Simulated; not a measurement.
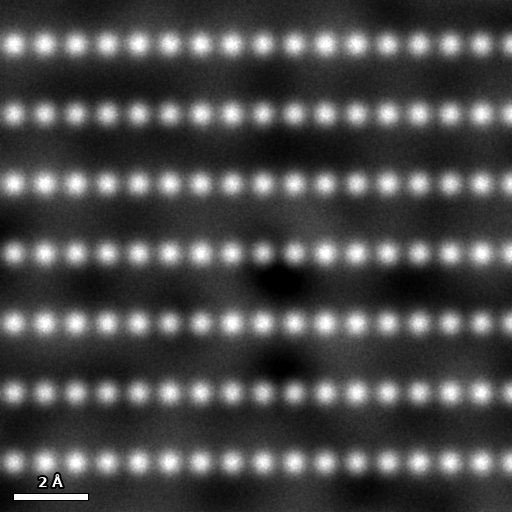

Z-contrast image of Ir (Fm-3m, No. 225) along [210]. Simulated incoherent Z contrast: every atom adds Z^1.7 spread by a probe of 0.50 Å full width; channelling and multiple scattering are left out. The probe carries 25 % of its weight in a tail 2.5 times as wide. Shot noise and the speckle of an amorphous layer were added. Atomic positions: the geometry given to an electronic-structure calculation, possibly off equilibrium.

**Interpret the image.**

The columns repeat on a rectangular net of 0.85 × 1.91 Å (plane group p2mm). All columns are alike (Ir). The shortest distance between visible columns is 0.85 Å in projection. Along the beam the structure repeats every 8.52 Å (by the cell; the image doesn't show it).

A run of the calculation behind this took 3.1 s of wall time on 4 threads (processor not recorded). The program was a development build.
